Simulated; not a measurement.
## Single-point calculation of LuTe (part 1 of 2)

System: LuTe (Fm-3m, 32 atoms in the cell).
Method: DFT PBEsol, scalar-relativistic, plane waves, PAW, no spin polarisation.

The structure was built on a prototype by a generator; it need not be a known phase. It belongs to a series of runs on one base structure; here: the perfect crystal in a cell of 32 atoms.

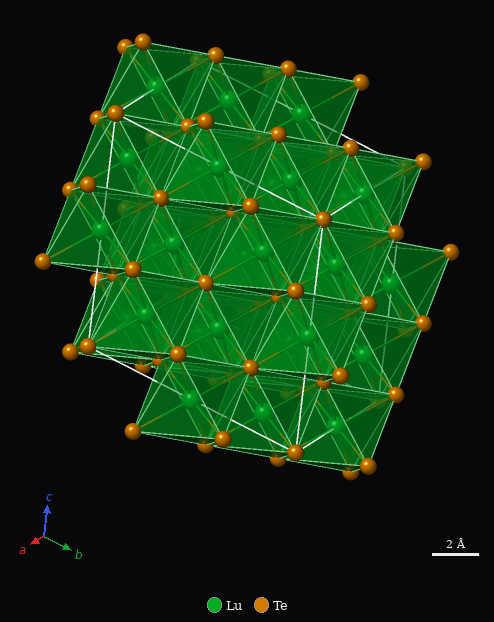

**Figure 1.** The input geometry (polyhedral view of the cell of the calculation, seen slightly off an axis; polyhedra are completed across the faces of the cell). An atom can appear more than once, as a periodic image.

The input
```yaml
crystal:
  lattice:
    - [-5.9506737096, -5.9506737096, 5.9506737096]
    - [5.9506737096, -5.9506737096, -5.9506737096]
    - [5.9506737096, 5.9506737096, 5.9506737096]
  atoms:
    - { symbol: Lu, position: [0.25, 0.75, 0.5] }
    - { symbol: Lu, position: [0.0, 0.75, 0.75] }
    - { symbol: Lu, position: [0.5, 0.5, 0.5] }
    - { symbol: Lu, position: [0.25, 0.5, 0.75] }
    - { symbol: Lu, position: [0.0, 0.5, 0.0] }
    - { symbol: Lu, position: [0.75, 0.75, 0.0] }
    - { symbol: Lu, position: [0.5, 0.75, 0.25] }
    - { symbol: Lu, position: [0.0, 0.0, 0.5] }
    - { symbol: Lu, position: [0.75, 0.25, 0.5] }
    - { symbol: Lu, position: [0.5, 0.25, 0.75] }
    - { symbol: Lu, position: [0.25, 0.25, 0.0] }
    - { symbol: Lu, position: [0.0, 0.25, 0.25] }
    - { symbol: Lu, position: [0.75, 0.5, 0.25] }
    - { symbol: Lu, position: [0.75, 0.0, 0.75] }
    - { symbol: Lu, position: [0.5, 0.0, 0.0] }
    - { symbol: Lu, position: [0.25, 0.0, 0.25] }
    - { symbol: Te, position: [0.25, 0.0, 0.75] }
    - { symbol: Te, position: [0.0, 0.0, 0.0] }
    - { symbol: Te, position: [0.5, 0.75, 0.75] }
    - { symbol: Te, position: [0.25, 0.75, 0.0] }
    - { symbol: Te, position: [0.0, 0.75, 0.25] }
    - { symbol: Te, position: [0.75, 0.0, 0.25] }
    - { symbol: Te, position: [0.5, 0.0, 0.5] }
    - { symbol: Te, position: [0.0, 0.25, 0.75] }
    - { symbol: Te, position: [0.75, 0.5, 0.75] }
    - { symbol: Te, position: [0.5, 0.5, 0.0] }
    - { symbol: Te, position: [0.25, 0.5, 0.25] }
    - { symbol: Te, position: [0.0, 0.5, 0.5] }
    - { symbol: Te, position: [0.75, 0.75, 0.5] }
    - { symbol: Te, position: [0.75, 0.25, 0.0] }
    - { symbol: Te, position: [0.5, 0.25, 0.25] }
    - { symbol: Te, position: [0.25, 0.25, 0.5] }
basis:
  ecutwfc: 420
  xc_grid: 2
kpoints:
  mp_grid: { grid: [3, 3, 3], shift: [0.0, 0.0, 0.0] }
hamiltonian:
  xc: pbesol
scf:
  occupations: { method: gaussian, width: 0.05 }
output:
  forces: true
  stress: true
  eigenvalues: true
  write_density: true
  write_potential: true
  elf: true
  volumetric_format: npy
```

Launch command:
```bash
dft run input.yaml --threads 8 --pin off --max-ram 14336MiB --backend cpu --events-out ev --progress --plain --runs-dir out
```

Log
```
Engine: dft, x86_64-unknown-linux-gnu
Pseudopotentials: kind: paw
Pseudopotential: Lu, paw, valence charge 25, recommended cutoff 420 eV (normal), Lu.paw
Pseudopotential: Te, paw, valence charge 16, recommended cutoff 420 eV (normal), Te.paw
Functional definition: PBEsol
  exchange = pbesol_x
  correlation = pbesol_c
Crystal: 32 atoms, lattice volume = 842.866 Å³
Basis set: ecut = 420 eV, 16415 PW (Γ), exchange–correlation on 144×144×144 points (8 copies of the dense FFT grid, shifted against one another)
Bands: 394, of which v1, the nominal top of the filled ones, is band 328 counted from 1 (327 counted from 0)
Symmetry: 768 space group operations
Space group: Fm-3m (ITA 225), of the structure as read, at distance tolerance 9.4e-5 Å
k-points: 4 of 27
Non-local potential: Lu, projectors of the file, l = 0: 3, l = 1: 2, l = 2: 2, l = 3: 3
Non-local potential: Te, projectors of the file, l = 0: 2, l = 1: 2, l = 2: 2, l = 3: 2
PAW form: soft (Blöchl's): semilocal exchange-correlation on the pseudo side does not see the compensation charge
PAW frozen core: Lu, regenerated for the run's functional, and the local potential with it (the file was generated under x = pbe(κ = 0.804, μ = 0.2195149727645171), c = pbe(β = 0.06672455060314922))
PAW frozen core: Te, regenerated for the run's functional, and the local potential with it (the file was generated under x = pbe(κ = 0.804, μ = 0.2195149727645171), c = pbe(β = 0.06672455060314922))
PAW one-centre angular grid: Lu, 590 points (default); XC on 64 Gauss nodes
PAW one-centre angular grid: Te, 590 points (default); XC on 64 Gauss nodes
Initial density: superposition of atomic densities (neutral atoms: chi_scale 0, normalization atom), corrected by the library's trained network
Initial wavefunctions: pseudopotential atomic-orbital guess
Functional: x = pbesol(κ = 0.804, μ = 0.12345679012345678), c = pbesol(β = 0.046)
SCF iter   1: F=—  HF=-344243.401949 eV  |F-HF|=—  |Δ(HF+E_count)|=         —  Δρ=2.56e-3  dr2=8.11e-2  ethr=1.77e-3  ⟨swp⟩=7.0  Hψ=6688  notcnv=0
preconditioner: auto → Resta (q_TF=auto, 2.617 Å⁻¹)  ε∞=10.3  [insulator: Δε(μ)=0.109 eV  Ē_g=8.062 eV  σ=0.050 eV  W_gap=0.79  n_scr=248 (ndim 8)  ℏωp=24.5 eV  f_vac=0.000  D(μ)=19.82/eV (n_scr^D=134)  ε∞_Penn≈10.3]
SCF iter   2: F=—  HF=-344243.339113 eV  |F-HF|=—  |Δ(HF+E_count)|=   6.28e-2  Δρ=1.37e-3  dr2=2.43e-2  ethr=1.24e-5  ⟨swp⟩=3.0  Hψ=4477  notcnv=0  defer=115
SCF iter   3: F=—  HF=-344243.335727 eV  |F-HF|=—  |Δ(HF+E_count)|=   3.39e-3  Δρ=6.20e-4  dr2=2.60e-3  ethr=3.71e-6  ⟨swp⟩=3.0  Hψ=3382  notcnv=0  defer=115
SCF iter   4: F=—  HF=-344243.333284 eV  |F-HF|=—  |Δ(HF+E_count)|=   2.44e-3  Δρ=2.80e-4  dr2=7.64e-4  ethr=3.96e-7  ⟨swp⟩=3.0  Hψ=3747  notcnv=0  defer=115
SCF iter   5: F=—  HF=-344243.333201 eV  |F-HF|=—  |Δ(HF+E_count)|=   8.32e-5  Δρ=7.20e-5  dr2=3.77e-5  ethr=1.17e-7  ⟨swp⟩=3.2  Hψ=3223  notcnv=0  defer=115
SCF iter   6: F=—  HF=-344243.332485 eV  |F-HF|=—  |Δ(HF+E_count)|=   7.16e-4  Δρ=2.28e-5  dr2=4.73e-6  ethr=5.74e-9  ⟨swp⟩=2.5  Hψ=2657  notcnv=0  defer=115
SCF iter   7: F=—  HF=-344243.332485 eV  |F-HF|=—  |Δ(HF+E_count)|=   1.09e-8  Δρ=6.13e-6  dr2=4.49e-7  ethr=7.21e-10  ⟨swp⟩=2.2  Hψ=2658  notcnv=0  defer=115
SCF iter   8: F=-344243.332485 eV  HF=-344243.332485 eV  |F-HF|=3.61e-9  |Δ(HF+E_count)|=   1.39e-7  Δρ=2.89e-6  dr2=4.47e-8  ethr=1.52e-11  ⟨swp⟩=20.2  Hψ=20024  notcnv=0
SCF 1 converged in 8 iterations: F = -344243.332485 eV  dr2 = 4.47e-8
  greatest PAW one-centre occupation: 0.998 electrons in one spin orbital (limit 2), on the Te atom at site 31 (counted from 0), in its partial waves of l = 2
SCF converged after 8 iterations
Free energy (F): -344243.332485 eV
Harris-Foulkes:  -344243.332485 eV  (|F-HF|=3.61e-9)
Internal energy: -344243.307612 eV  (E = F + TS)
E sigma→0 (E₀):  -344243.320048 eV
Entropy (-TS):   -0.024872 eV (-0.777 meV/atom)
Fermi energy:    14.947644 eV
--- Per-component energies (eV) ---
  E_band       = -3057.416006
  E_kinetic    = 9658.218441
  E_local      = -125884.271680  (includes V_loc(G=0)·N_el)
  E_nonlocal   = 4394.972177
  E_hartree    = 57559.471868
  E_xc         = -5470.516986
  E_vxc        = -5832.169059  (∫ρ·V_xc dr)
  E_paw        = -189454.830017  (= ΣΔE_a)
  E_vpaw       = -513.088525  (= ΣTr[D̂ρ^β])
  E_aug_tail   = -0.001748  (compensation charges beyond the density's cutoff)
  E_ewald      = -95071.421393
  E_core_change = 25.071725  (= ΣΔE_core)
  E_smearing   = -0.024872  (= −TS)
  E_closure    = 0.000000  (closes the sum)
  Σ components = -344243.332485   (vs F -344243.332485, Δ=0.00e0)
--- Forces (eV/Å), atoms counted from 1 ---
  atom   1  Lu     0.00000000     0.00000000    -0.00000000
  atom   2  Lu     0.00000000     0.00000000    -0.00000000
  atom   3  Lu     0.00000000     0.00000000    -0.00000000
  atom   4  Lu     0.00000000     0.00000000    -0.00000000
  atom   5  Lu     0.00000000    -0.00000000    -0.00000000
  atom   6  Lu     0.00000000    -0.00000000    -0.00000000
  atom   7  Lu     0.00000000     0.00000000    -0.00000000
  atom   8  Lu     0.00000000     0.00000000    -0.00000000
  atom   9  Lu     0.00000000     0.00000000    -0.00000000
  atom  10  Lu     0.00000000     0.00000000    -0.00000000
  atom  11  Lu     0.00000000     0.00000000     0.00000000
  atom  12  Lu     0.00000000     0.00000000    -0.00000000
  atom  13  Lu     0.00000000    -0.00000000     0.00000000
  atom  14  Lu     0.00000000     0.00000000     0.00000000
  atom  15  Lu     0.00000000     0.00000000    -0.00000000
  atom  16  Lu     0.00000000    -0.00000000    -0.00000000
  atom  17  Te     0.00000000    -0.00000000    -0.00000000
  atom  18  Te     0.00000000     0.00000000    -0.00000000
  atom  19  Te     0.00000000     0.00000000    -0.00000000
  atom  20  Te     0.00000000    -0.00000000    -0.00000000
  atom  21  Te     0.00000000     0.00000000    -0.00000000
  atom  22  Te     0.00000000    -0.00000000     0.00000000
  atom  23  Te    -0.00000000     0.00000000    -0.00000000
  atom  24  Te     0.00000000     0.00000000     0.00000000
  atom  25  Te     0.00000000    -0.00000000    -0.00000000
  atom  26  Te     0.00000000     0.00000000    -0.00000000
  atom  27  Te     0.00000000    -0.00000000    -0.00000000
  atom  28  Te     0.00000000     0.00000000    -0.00000000
  atom  29  Te     0.00000000    -0.00000000     0.00000000
  atom  30  Te     0.00000000     0.00000000    -0.00000000
  atom  31  Te     0.00000000     0.00000000     0.00000000
  atom  32  Te     0.00000000     0.00000000     0.00000000
  max |Σ_I F_I| component: 1.90e-27 eV/Å
--- Stress (GPa, compression-positive) ---
        0.004392      -0.000000       0.000000
        0.000000       0.004392       0.000000
        0.000000       0.000000       0.004392
  P = ⅓ Tr σ = 0.0044 GPa (0.044 kbar)
--- Band table (eV) ---
  k-point 0: bands = ["-42.4390", "-42.4373", "-42.4373", "-42.4373", "-42.4373", "-42.4373", "-42.4373", "-42.4373", "-42.4373", "-42.4373", ... 184 levels left out ..., "8.7691", "8.7691", "8.7691", "8.7691", "8.7691", "8.7691", "8.7691", "8.7691", "8.7691", "8.7691", "8.7691", "8.7696", "8.7696", "8.7696", "8.7744", "8.7744", "8.7744", "8.7745", "8.7745", "8.7745", "8.7745", "8.7745", "8.7745", "8.7745", "8.7745", "8.7745", "8.7745", "8.7745", "8.7745",
      "8.7759", "8.7791", "8.7791", "8.7791", "8.7791", "8.7791", "8.7791", "8.7821", "8.7821", "8.7821", "8.7821", "8.7821", "8.7821", "8.7821", "8.7821", "8.7821", "8.7821", "8.7821", "8.7821", "8.7877", "8.7877", "8.7877", "8.7877", "8.7877", "8.7877", "8.7877", "8.7877", "8.7877", "8.7877", "8.7877", "8.7877", "8.7925", "8.7925", "8.7925", "8.7925", "8.7925", "8.7925", "8.7925", "8.7925", "8.7925",
      "8.7925", "8.7925", "8.7925", "8.7976", "8.7976", "8.7976", "8.8000", "8.8000", "8.8000", "8.9725", "8.9725", "8.9725", "8.9725", "8.9725", "8.9725", "8.9725", "8.9725", "8.9725", "8.9725", "8.9725", "8.9725", "9.3067", "9.3067", "9.3067", "10.4382", "10.4382", "10.4382", "10.4382", "10.4382", "10.4382", "10.4382", "10.4382", "10.4382", "10.4382", "10.4382", "10.4382", "10.7776", "10.7776", "10.7776", "10.7776",
      "10.7776", "10.7776", "10.7776", "10.7776", "10.7776", "10.7776", "10.7776", "10.7776", "11.4621", "11.4621", "11.4621", "11.4621", "11.4621", "11.4621", "12.8647", "12.8647", "12.8647", "12.8889", "12.8889", "12.8889", "14.7427", "14.7427", "14.7427", "15.1658", "15.1658", "15.1658", "15.4846", "15.4846", "16.0874", "16.1563", "16.1563", "16.1563", "16.1563", "16.1563", "16.1563", "16.1563", "16.1563", "16.1563", "16.1563", "16.1563",
      "16.1563", "16.4107", "16.4107", "16.4107", "16.4107", "16.4107", "16.4107", "16.4107", "16.4107", "16.4107", "16.4107", "16.4107", "16.4107", "16.5510", "16.5510", "16.5510", "16.7224", "16.7224", "16.7224", "16.7224", "16.7224", "16.7224", "16.7224", "16.7224", "16.7224", "16.7224", "16.7224", "16.7224", "17.0483", "17.0483", "17.0483", "17.0483", "17.0483", "17.0483", "17.0483", "17.0483", "17.0483", "17.0483", "17.0483", "17.0483",
      "18.0450", "18.0450", "18.0450", "18.0450", "18.0450", "18.0450", "18.3543", "18.3543", "18.3543", "18.3543", "18.3543"]
```

Timing: the PBEsol single point behind this (32 atoms in its input) took 9.8 s of wall time on 8 threads of AMD EPYC 9R45 (Zen 5), with a peak memory of 5.4 GiB. The host was shared, and the program was a development build.
